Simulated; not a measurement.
Geometry relaxation, with input and output: In$_{4}$Sb$_{3}$As (part 1 of 2)

- system: In$_{4}$Sb$_{3}$As (Amm2, 16 atoms in the cell)
- method: DFT PBEsol, scalar-relativistic, plane waves, PAW, no spin polarisation

The structure was built on a prototype by a generator; it need not be a known phase. Figures and captions count atoms from 1; the log counts them from 0 in places.

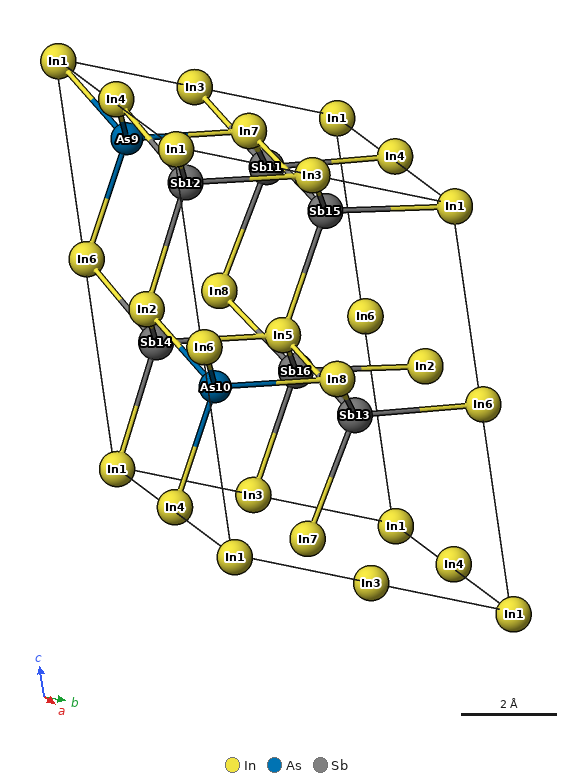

*The structure as given in the input (ball-and-stick view of the reduced cell, seen slightly off an axis; atoms are numbered from 1 in the order of the input).*

Near neighbours in the crystal (not all of them lie inside the picture): In has 1 As at 2.68 Å and 3 Sb at 2.81 to 2.82 Å; In has 4 Sb at 2.78 to 2.79 Å; In has 2 As at 2.71 Å and 2 Sb at 2.84 Å; As has 4 In at 2.68 to 2.71 Å; Sb has 4 In at 2.78 to 2.84 Å.

## Input
```yaml
crystal:
  lattice:
    - [-6.424807127, 6.424807127, 0.0]
    - [-6.4237287773, 0.0010783497, 6.4101414762]
    - [-0.0010783497, 6.4237287773, 6.4101414762]
  atoms:
    - { symbol: In, position: [-0.0040417604, -0.0056889627, 0.0137724836] }
    - { symbol: In, position: [0.4959582396, -0.0056889627, 0.0137724836] }
    - { symbol: In, position: [-0.0004692908, 0.5004692908, 0.0004692908] }
    - { symbol: In, position: [0.0088482311, -0.0088482311, 0.4911517689] }
    - { symbol: In, position: [0.4995307092, 0.5004692908, 0.0004692908] }
    - { symbol: In, position: [0.5088482311, -0.0088482311, 0.4911517689] }
    - { symbol: In, position: [-0.0040417604, 0.5137724836, 0.4943110373] }
    - { symbol: In, position: [0.4959582396, 0.5137724836, 0.4943110373] }
    - { symbol: As, position: [0.8742997618, 0.8757002382, 0.3757002382] }
    - { symbol: As, position: [0.3742997618, 0.8757002382, 0.3757002382] }
    - { symbol: Sb, position: [0.8748339438, 0.3744934216, 0.3758386909] }
    - { symbol: Sb, position: [0.8748339438, 0.8758386909, 0.8744934216] }
    - { symbol: Sb, position: [0.3748339438, 0.3744934216, 0.3758386909] }
    - { symbol: Sb, position: [0.3748339438, 0.8758386909, 0.8744934216] }
    - { symbol: Sb, position: [0.8757369313, 0.3742630687, 0.8742630687] }
    - { symbol: Sb, position: [0.3757369313, 0.3742630687, 0.8742630687] }
basis:
  ecutwfc: 420
kpoints:
  mp_grid: { grid: [6, 6, 6] }
hamiltonian:
  xc: pbesol
scf:
  occupations: { method: gaussian, width: 0.1 }
output:
  forces: true
  stress: true
  eigenvalues: true
relax:
  adjacent_minimum: "off"
  f_tol: 0.005
  max_steps: 80
  cell: { stress_tol: 0.05 }
```

Run on 4 threads of Arm Neoverse V1, 24 GiB of memory available, shared host.

Command:
```bash
dft run input.yaml --threads 4 --pin off --max-ram 10240MiB --backend cpu --events-out ev --progress --plain --runs-dir out
```

## Output
```
Engine: dft, aarch64-unknown-linux-gnu
Pseudopotentials: kind: paw
Pseudopotential: In, paw, valence charge 13, recommended cutoff 420 eV (normal), In.paw
Pseudopotential: As, paw, valence charge 15, recommended cutoff 420 eV (normal), As.paw
Pseudopotential: Sb, paw, valence charge 15, recommended cutoff 420 eV (normal), Sb.paw
Functional definition: PBEsol
  exchange = pbesol_x
  correlation = pbesol_c
Crystal: 16 atoms, lattice volume = 529.020 Å³
Basis set: ecut = 420 eV, 10401 PW (Γ), exchange–correlation on 128×128×128 points (8 copies of the dense FFT grid, shifted against one another)
Bands: 135, of which v1, the nominal top of the filled ones, is band 112 counted from 1 (111 counted from 0)
Symmetry: 8 space group operations
Space group: Amm2 (ITA 38), of the structure as read, at distance tolerance 8.1e-5 Å
k-points: 46 of 216 (time reversal used)
Non-local potential: In, projectors of the file, l = 0: 2, l = 1: 2, l = 2: 2, l = 3: 2
Non-local potential: As, projectors of the file, l = 0: 2, l = 1: 2, l = 2: 3, l = 3: 1
Non-local potential: Sb, projectors of the file, l = 0: 2, l = 1: 2, l = 2: 2, l = 3: 2
PAW form: soft (Blöchl's): semilocal exchange-correlation on the pseudo side does not see the compensation charge
PAW frozen core: In, regenerated for the run's functional, and the local potential with it (the file was generated under x = pbe(κ = 0.804, μ = 0.2195149727645171), c = pbe(β = 0.06672455060314922))
PAW frozen core: As, regenerated for the run's functional, and the local potential with it (the file was generated under x = pbe(κ = 0.804, μ = 0.2195149727645171), c = pbe(β = 0.06672455060314922))
PAW frozen core: Sb, regenerated for the run's functional, and the local potential with it (the file was generated under x = pbe(κ = 0.804, μ = 0.2195149727645171), c = pbe(β = 0.06672455060314922))
PAW one-centre angular grid: In, 590 points (default); XC on 64 Gauss nodes
PAW one-centre angular grid: As, 590 points (default); XC on 64 Gauss nodes
PAW one-centre angular grid: Sb, 590 points (default); XC on 64 Gauss nodes
Initial density: superposition of atomic densities (neutral atoms: chi_scale 0, normalization atom), corrected by the library's trained network
Initial wavefunctions: pseudopotential atomic-orbital guess
Functional: x = pbesol(κ = 0.804, μ = 0.12345679012345678), c = pbesol(β = 0.046)
SCF iter   1: F=—  HF=-92279.334534 eV  |F-HF|=—  |Δ(HF+E_count)|=         —  Δρ=4.00e-3  dr2=1.55e-1  ethr=1.77e-3  ⟨swp⟩=6.3  Hψ=24702  notcnv=0  defer=14
preconditioner: auto → Resta (q_TF=auto, 2.364 Å⁻¹)  ε∞=3.1  [insulator: Δε(μ)=0.175 eV  Ē_g=13.215 eV  σ=0.100 eV  W_gap=0.68  n_scr=112 (ndim 8)  ℏωp=19.4 eV  f_vac=0.115  D(μ)=0.29/eV (n_scr^D=0)  ε∞_Penn≈3.1]
SCF iter   2: F=—  HF=-92279.281739 eV  |F-HF|=—  |Δ(HF+E_count)|=   5.28e-2  Δρ=1.80e-3  dr2=2.92e-2  ethr=6.90e-5  ⟨swp⟩=2.0  Hψ=8598  notcnv=0  defer=26
SCF iter   3: F=—  HF=-92279.277483 eV  |F-HF|=—  |Δ(HF+E_count)|=   4.26e-3  Δρ=4.87e-4  dr2=2.69e-3  ethr=1.30e-5  ⟨swp⟩=2.0  Hψ=10647  notcnv=0  defer=26
SCF iter   4: F=—  HF=-92279.277783 eV  |F-HF|=—  |Δ(HF+E_count)|=   3.00e-4  Δρ=2.49e-4  dr2=6.34e-4  ethr=1.20e-6  ⟨swp⟩=2.0  Hψ=10643  notcnv=0  defer=26
SCF iter   5: F=—  HF=-92279.278281 eV  |F-HF|=—  |Δ(HF+E_count)|=   4.98e-4  Δρ=6.20e-5  dr2=3.41e-5  ethr=2.83e-7  ⟨swp⟩=2.0  Hψ=10649  notcnv=0  defer=26
SCF iter   6: F=—  HF=-92279.277930 eV  |F-HF|=—  |Δ(HF+E_count)|=   3.51e-4  Δρ=2.60e-5  dr2=3.44e-6  ethr=1.52e-8  ⟨swp⟩=2.0  Hψ=10749  notcnv=0  defer=105
SCF iter   7: F=—  HF=-92279.277931 eV  |F-HF|=—  |Δ(HF+E_count)|=   7.28e-7  Δρ=6.51e-6  dr2=2.43e-7  ethr=1.53e-9  ⟨swp⟩=2.0  Hψ=10666  notcnv=0  defer=120
SCF iter   8: F=-92279.277932 eV  HF=-92279.277932 eV  |F-HF|=1.14e-8  |Δ(HF+E_count)|=   5.96e-7  Δρ=1.92e-6  dr2=3.78e-8  ethr=4.46e-11  ⟨swp⟩=12.0  Hψ=32248  notcnv=0
SCF 1 converged in 8 iterations: F = -92279.277932 eV  dr2 = 3.78e-8
  greatest PAW one-centre occupation: 0.999 electrons in one spin orbital (limit 2), on the As atom at site 9 (counted from 0), in its partial waves of l = 2
relax step   1: F+E_penalty+E_count = -92279.27793180 eV  Δ(F+E_penalty+E_count) = +0.000e0 eV  max|allowed force component| = 4.182e-2 eV/Å  Δτ_max = 0.0000 Å  P = -0.116 GPa  Ω = 529.020 Å³  (8 SCF iters, dr2 threshold 1.00e-7 eV, accepted)
Crystal: 16 atoms, lattice volume = 526.332 Å³
Basis set: ecut = 420 eV, 10237 PW (Γ), exchange–correlation on 128×128×128 points (8 copies of the dense FFT grid, shifted against one another)
Initial density: handed on by an earlier stage of this run
Initial wavefunctions: those handed on with the density
iter 1 solved again at ethr=4.43e-7 eV; its pass at ethr=3.10e-3 eV (dr2=9.93e-4 eV) is discarded
SCF iter   1: F=—  HF=-92279.278844 eV  |F-HF|=—  |Δ(HF+E_count)|=         —  Δρ=4.01e-4  dr2=6.14e-4  ethr=4.43e-7  ⟨swp⟩=3.0  Hψ=28460  notcnv=0
preconditioner: auto → Resta (q_TF=auto, 2.366 Å⁻¹)  ε∞=3.1  [insulator: Δε(μ)=0.131 eV  Ē_g=13.254 eV  σ=0.100 eV  W_gap=0.54  n_scr=112 (ndim 8)  ℏωp=19.4 eV  f_vac=0.093  D(μ)=0.33/eV (n_scr^D=0)  ε∞_Penn≈3.1]
SCF iter   2: F=—  HF=-92279.278711 eV  |F-HF|=—  |Δ(HF+E_count)|=   1.33e-4  Δρ=1.93e-4  dr2=1.50e-4  ethr=2.74e-7  ⟨swp⟩=2.0  Hψ=8222  notcnv=0
SCF iter   3: F=—  HF=-92279.278696 eV  |F-HF|=—  |Δ(HF+E_count)|=   1.56e-5  Δρ=4.21e-5  dr2=1.26e-5  ethr=6.69e-8  ⟨swp⟩=2.2  Hψ=9276  notcnv=0
SCF iter   4: F=—  HF=-92279.278351 eV  |F-HF|=—  |Δ(HF+E_count)|=   3.45e-4  Δρ=1.05e-5  dr2=1.21e-6  ethr=5.61e-9  ⟨swp⟩=2.0  Hψ=11363  notcnv=0
SCF iter   5: F=—  HF=-92279.278351 eV  |F-HF|=—  |Δ(HF+E_count)|=   3.04e-7  Δρ=5.05e-6  dr2=1.89e-7  ethr=5.42e-10  ⟨swp⟩=2.0  Hψ=11365  notcnv=0
SCF iter   6: F=-92279.278352 eV  HF=-92279.278352 eV  |F-HF|=7.97e-9  |Δ(HF+E_count)|=   1.71e-7  Δρ=1.63e-6  dr2=2.34e-8  ethr=4.88e-11  ⟨swp⟩=6.3  Hψ=22942  notcnv=0
SCF 2 converged in 6 iterations: F = -92279.278352 eV  dr2 = 2.34e-8
relax step   2: F+E_penalty+E_count = -92279.27835168 eV  Δ(F+E_penalty+E_count) = -4.199e-4 eV  max|allowed force component| = 4.117e-2 eV/Å  Δτ_max = 0.0090 Å  P = +0.106 GPa  Ω = 526.332 Å³  energy of the carried Pulay correction = +5.064e-4 eV  (6 SCF iters, dr2 threshold 1.09e-7 eV, rejected (line search))
Crystal: 16 atoms, lattice volume = 527.719 Å³
Basis set: ecut = 420 eV, 10369 PW (Γ), exchange–correlation on 128×128×128 points (8 copies of the dense FFT grid, shifted against one another)
iter 1 solved again at ethr=1.24e-7 eV; its pass at ethr=3.10e-3 eV (dr2=2.77e-4 eV) is discarded
SCF iter   1: F=—  HF=-92279.279910 eV  |F-HF|=—  |Δ(HF+E_count)|=         —  Δρ=2.19e-4  dr2=1.96e-4  ethr=1.24e-7  ⟨swp⟩=3.0  Hψ=28289  notcnv=0
preconditioner: auto → Resta (q_TF=auto, 2.365 Å⁻¹)  ε∞=3.1  [insulator: Δε(μ)=0.130 eV  Ē_g=13.245 eV  σ=0.100 eV  W_gap=0.56  n_scr=112 (ndim 8)  ℏωp=19.4 eV  f_vac=0.096  D(μ)=0.34/eV (n_scr^D=0)  ε∞_Penn≈3.1]
SCF iter   2: F=—  HF=-92279.279865 eV  |F-HF|=—  |Δ(HF+E_count)|=   4.46e-5  Δρ=1.05e-4  dr2=4.40e-5  ethr=8.73e-8  ⟨swp⟩=2.0  Hψ=9164  notcnv=0
SCF iter   3: F=—  HF=-92279.279865 eV  |F-HF|=—  |Δ(HF+E_count)|=   3.46e-7  Δρ=2.46e-5  dr2=3.97e-6  ethr=1.96e-8  ⟨swp⟩=2.8  Hψ=10194  notcnv=0
SCF iter   4: F=—  HF=-92279.279515 eV  |F-HF|=—  |Δ(HF+E_count)|=   3.50e-4  Δρ=5.92e-6  dr2=4.05e-7  ethr=1.77e-9  ⟨swp⟩=2.0  Hψ=11363  notcnv=0
SCF iter   5: F=—  HF=-92279.279515 eV  |F-HF|=—  |Δ(HF+E_count)|=   5.98e-8  Δρ=2.90e-6  dr2=6.36e-8  ethr=1.81e-10  ⟨swp⟩=2.0  Hψ=11363  notcnv=0
SCF iter   6: F=—  HF=-92279.279515 eV  |F-HF|=—  |Δ(HF+E_count)|=   5.91e-8  Δρ=9.75e-7  dr2=8.52e-9  ethr=2.84e-11  ⟨swp⟩=2.0  Hψ=11365  notcnv=0
SCF iter   7: F=—  HF=-92279.279515 eV  |F-HF|=—  |Δ(HF+E_count)|=   7.23e-9  Δρ=2.99e-7  dr2=5.77e-10  ethr=3.80e-12  ⟨swp⟩=2.0  Hψ=11365  notcnv=0
SCF iter   8: F=-92279.279515 eV  HF=-92279.279515 eV  |F-HF|=1.46e-11  |Δ(HF+E_count)|=  8.29e-10  Δρ=8.48e-8  dr2=4.29e-11  ethr=1.00e-12  ⟨swp⟩=5.2  Hψ=20851  notcnv=0
SCF 3 converged in 8 iterations: F = -92279.279515 eV  dr2 = 4.29e-11
relax step   3: F+E_penalty+E_count = -92279.27951498 eV  Δ(F+E_penalty+E_count) = -1.583e-3 eV  max|allowed force component| = 2.629e-3 eV/Å  Δτ_max = 0.0043 Å  P = -0.008 GPa  Ω = 527.719 Å³  energy of the carried Pulay correction = +2.448e-4 eV  (8 SCF iters, accepted)
Initial wavefunctions: pseudopotential atomic-orbital guess (no wavefunctions were taken with the density)
iter 1 solved again at ethr=2.74e-7 eV; its pass at ethr=3.10e-3 eV (dr2=6.14e-4 eV) is discarded
SCF iter   1: F=—  HF=-92279.279643 eV  |F-HF|=—  |Δ(HF+E_count)|=         —  Δρ=2.92e-6  dr2=7.74e-9  ethr=2.74e-7  ⟨swp⟩=3.0  Hψ=40833  notcnv=0
eigensolver tolerance schedule: the retry pair's looser diagonalisation over-reported the residual by 79293.62 of it (diagonalisation noise at an unbounded share of the residual, at the tolerance the schedule requests for it); recorded, not acted on — ethr = c·dr2/N_el stays at c = 1.0e-1
preconditioner: auto → Resta (q_TF=auto, 2.365 Å⁻¹)  ε∞=3.1  [insulator: Δε(μ)=0.133 eV  Ē_g=13.245 eV  σ=0.100 eV  W_gap=0.56  n_scr=112 (ndim 8)  ℏωp=19.4 eV  f_vac=0.095  D(μ)=0.34/eV (n_scr^D=0)  ε∞_Penn≈3.1]
SCF iter   2: F=—  HF=-92279.279299 eV  |F-HF|=—  |Δ(HF+E_count)|=   3.44e-4  Δρ=1.71e-6  dr2=3.27e-9  ethr=3.46e-12  ⟨swp⟩=3.3  Hψ=16537  notcnv=0
SCF iter   3: F=—  HF=-92279.279299 eV  |F-HF|=—  |Δ(HF+E_count)|=  8.44e-10  Δρ=7.07e-7  dr2=5.55e-10  ethr=1.46e-12  ⟨swp⟩=2.8  Hψ=10613  notcnv=0
SCF iter   4: F=-92279.279299 eV  HF=-92279.279299 eV  |F-HF|=2.91e-11  |Δ(HF+E_count)|=  4.07e-10  Δρ=8.23e-8  dr2=2.64e-11  ethr=1.00e-12  ⟨swp⟩=7.6  Hψ=25597  notcnv=0
SCF 4 converged in 4 iterations: F = -92279.279299 eV  dr2 = 2.64e-11
relax step   4: F+E_penalty+E_count = -92279.27929915 eV  Δ(F+E_penalty+E_count) = +2.158e-4 eV  max|allowed force component| = 2.627e-3 eV/Å  Δτ_max = 0.0000 Å  P = -0.008 GPa  Ω = 527.719 Å³  stress off target by 1.50e-2 GPa  SCF on the basis re-selected at this cell (its energy is not comparable with the rows above)  (4 SCF iters)
```

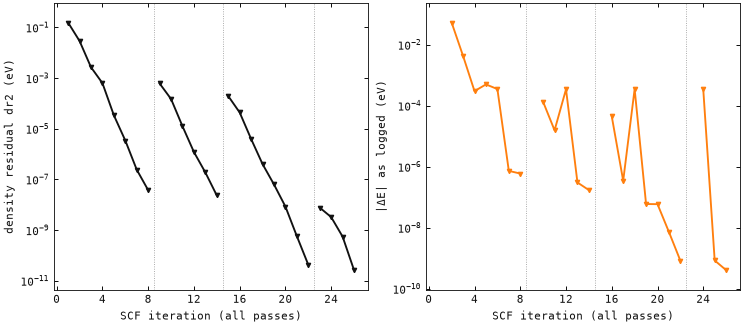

*Convergence of the self-consistent field: density residual dr2 and size of the energy change against the SCF iteration. The dotted lines part the SCF passes of the relaxation: geometry steps, rejected trials and re-solves on a re-selected basis.*

The passes take 8, 6, 8 and 4 iterations.

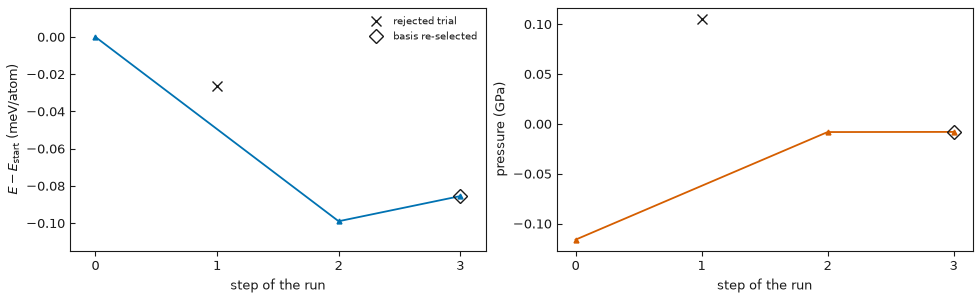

*Progress of the relaxation, step by step (the first geometry is step 0 here and step 1 in the log).*

The energy falls by 0.1 meV per atom in 2 geometry steps. The largest force component goes from 0.042 to 0.0026 eV/Å. The pressure goes from −0.12 to −0.01 GPa. The line search rejected the trial step at point 1 (counted from 0) and went back. The largest moves relative to the cell, 0.004 Å, are those of In4 and In6. Largest moves by element: In 0.004 Å, Sb 0.003 Å, As 0.002 Å. A last SCF at the same geometry on a re-selected plane-wave basis shifts the energy by +0.0 meV per atom. (Atoms are counted from 1 in the order of the input.)

```
basis re-selected at this cell: Δ(F+E_penalty+E_count) = +2.158e-4 eV, ΔP = +0.000 GPa vs the last step (what re-selecting the basis moved, of the pressure what is left beyond the Pulay correction that the steps carried, after the strain that the cell walked since its last selection, with what the two solves' SCF thresholds leave and, on support functions, any second-order correction that the steps lacked; it is no measure of the basis error at this ecutwfc). This SCF's stress stands 1.50e-2 GPa from its target on what of the cell is left free (relax.cell.stress_tol is 5.00e-2 GPa) and its largest allowed force component is 2.63e-3 eV/Å (relax.f_tol is 5.00e-3 eV/Å): within both
SCF converged after 4 iterations
Free energy (F): -92279.279299 eV
Harris-Foulkes:  -92279.279299 eV  (|F-HF|=2.91e-11)
Internal energy: -92279.277605 eV  (E = F + TS)
E sigma→0 (E₀):  -92279.278452 eV
Entropy (-TS):   -0.001695 eV (-0.106 meV/atom)
Fermi energy:    7.213729 eV
--- Per-component energies (eV) ---
  E_band       = -2262.837283
  E_kinetic    = 3398.855821
  E_local      = -26048.355510  (includes V_loc(G=0)·N_el)
  E_nonlocal   = 3798.674716
  E_hartree    = 11530.447936
  E_xc         = -2686.997203
  E_vxc        = -1533.635021  (∫ρ·V_xc dr)
  E_paw        = -63263.903200  (= ΣΔE_a)
  E_vpaw       = -4939.274083  (= ΣTr[D̂ρ^β])
  E_aug_tail   = 0.000206  (compensation charges beyond the density's cutoff)
  E_ewald      = -19013.811589
  E_core_change = 5.811219  (= ΣΔE_core)
  E_smearing   = -0.001695  (= −TS)
  E_closure    = 0.000000  (closes the sum)
  Σ components = -92279.279299   (vs F -92279.279299, Δ=0.00e0)
--- Forces (eV/Å), atoms counted from 1 ---
  atom   1  In     0.00132792     0.00132792     0.00178661
  atom   2  In     0.00132792     0.00132792     0.00178661
  atom   3  In     0.00000000    -0.00000000    -0.00092185
  atom   4  In     0.00000000    -0.00000000     0.00262746
  atom   5  In     0.00000000    -0.00000000    -0.00092185
  atom   6  In     0.00000000    -0.00000000     0.00262746
  atom   7  In    -0.00132792    -0.00132792     0.00178661
  atom   8  In    -0.00132792    -0.00132792     0.00178661
  atom   9  As    -0.00000000     0.00000000    -0.00065477
  atom  10  As    -0.00000000     0.00000000    -0.00065477
  atom  11  Sb     0.00074744     0.00074744    -0.00111642
  atom  12  Sb    -0.00074744    -0.00074744    -0.00111642
  atom  13  Sb     0.00074744     0.00074744    -0.00111642
  atom  14  Sb    -0.00074744    -0.00074744    -0.00111642
  atom  15  Sb    -0.00000000     0.00000000    -0.00239152
  atom  16  Sb    -0.00000000     0.00000000    -0.00239152
  max |Σ_I F_I| component: 6.01e-7 eV/Å
--- Stress (GPa, compression-positive) ---
       -0.013885       0.001121      -0.000000
        0.001121      -0.013885       0.000000
       -0.000000       0.000000       0.003920
  P = ⅓ Tr σ = -0.0080 GPa (-0.080 kbar)
--- Band table (eV; the first three rows and the last of 46) ---
```

Run time: the PBEsol cell relaxation behind this (16 atoms in its input) took 9.1 min (wall time) on 4 threads of Arm Neoverse V1. The machine was shared with other jobs. The program was a development build.
